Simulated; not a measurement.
```xyz
14
charge 0, multiplicity 1
Si   -1.4548   -0.2601    0.2103
C     1.5129   -1.5572   -0.4854
H     2.0679   -0.6225   -0.4136
C    -0.5970    0.6151    1.6612
C    -1.0656    1.0182   -1.1393
H     0.7754   -1.4865   -1.2860
H     2.1970   -2.3754   -0.7095
H     1.0183   -1.7650    0.4648
H    -1.2568    1.4547    1.9301
H     0.3762    1.0485    1.4130
H    -0.5031   -0.0125    2.5493
H    -1.2910    0.6645   -2.1470
H    -1.7351    1.8695   -0.9407
H    -0.0442    1.4087   -1.1069
```

The computed geometry is a stationary point of PBE0-D4/def2-TZVP, a saddle point of order 1.

What structure does this define?

It has 14 atoms: 3 carbon, 10 hydrogen and 1 silicon (C3H10Si). Judged by distances it falls into 2 fragments: C2H6Si, CH4. Coordination: 1 Si bent; 3 C tetrahedral.

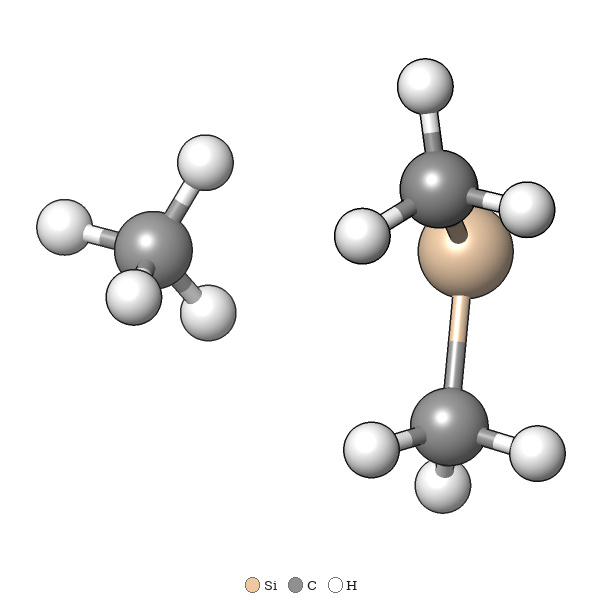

Time and hardware: the PBE0-D4/def2-TZVP vibrational analysis behind this (14 atoms in its input) took 2.8 min of wall time on 4 threads of Arm Neoverse V1. The host was shared with other jobs. The program was a development build.
